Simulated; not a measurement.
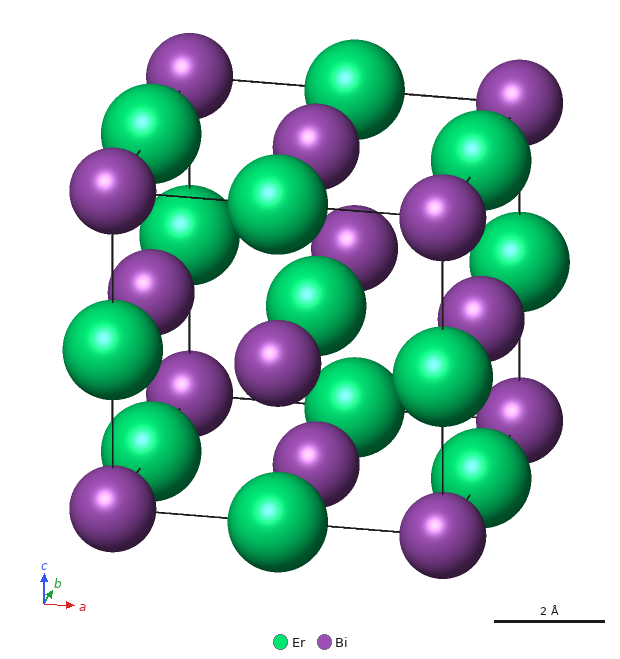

This spheres-only model is shown from a general direction. Atoms at the boundary of the conventional unit cell (the box) are drawn once for each face, edge or corner they touch.

> What composition does the cell have?

ErBi. The cell holds 4 Er, 4 Bi, counting shared atoms by their share.

> What kind of lattice is this?

Face-centred cubic.

> Give the prototype.

Rock salt (NaCl type).

The model was built from a structure type known for this compound. Earlier steps of the study may have refined or changed the cell and positions. It went into a calculation with the program.

At this level of theory the cell isn't at rest (compressed, at 5 GPa), so its distances can differ from those at equilibrium, the more so the softer the solid.

The PBE+U single point with spin-orbit coupling behind this (8 atoms in its input) took 6.8 min (wall time) on 8 threads of Arm Neoverse V1, with a peak memory of 6.7 GiB. The host was shared, and the program was a development build.
